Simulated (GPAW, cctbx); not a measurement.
# Spherical atoms fitted to a bonded crystal: RbVF₃

RbVF₃, cubic, space group Pm3̄m (No. 221), a = 4.236 Å. X-ray intensities were simulated from a density by PBE in GPAW (a 550 eV cutoff and 5 × 5 × 5 k-points), with known thermal motion and noise (60,000 counts for the strongest reflection, and 1.5 % on top), and then refined in cctbx with spherical atoms, as is usual. The goodness of fit tells how far the misfit exceeds the noise, for three ranges of the data; d is the spacing of the reflecting planes.

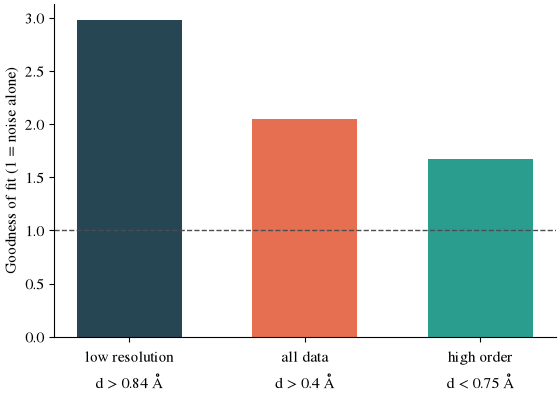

With the low-resolution data alone the goodness of fit is 3.0, with the high-order data 1.7. The misfit shrinks towards high angles but doesn't vanish. In all three fits the displacement parameters stay within 5 % or three standard uncertainties of the true ones.

| data | unique reflections | goodness of fit | R1 (%) |
| --- | --- | --- | --- |
| low resolution | 26 | 2.98 | 0.57 |
| all data | 163 | 2.05 | 0.59 |
| high order | 130 | 1.67 | 0.57 |

The run says nothing on whether this crystal structure is the stable one.

Run times and hardware (RbVF3), on shared hosts:

| program | run | level | atoms | k-mesh | cutoff | hardware | runs | wall time |
| --- | --- | --- | --- | --- | --- | --- | --- | --- |
| GPAW | SCF and density | PBE, spin-polarised | 5 | 5×5×5 | 550 eV | 4 MPI ranks of Arm Neoverse N1 | 1 | 20 s |
| cctbx | simulated reflections | – | – | – | – | 1 thread of Arm Neoverse N1 | 1 | 0.43 s |
| cctbx | refinement | – | – | – | – | 1 thread of Arm Neoverse N1 | 3 | 0.58 to 0.59 s each |

Each time is that of one step. Some steps read the files of earlier runs, which need not all be listed here.
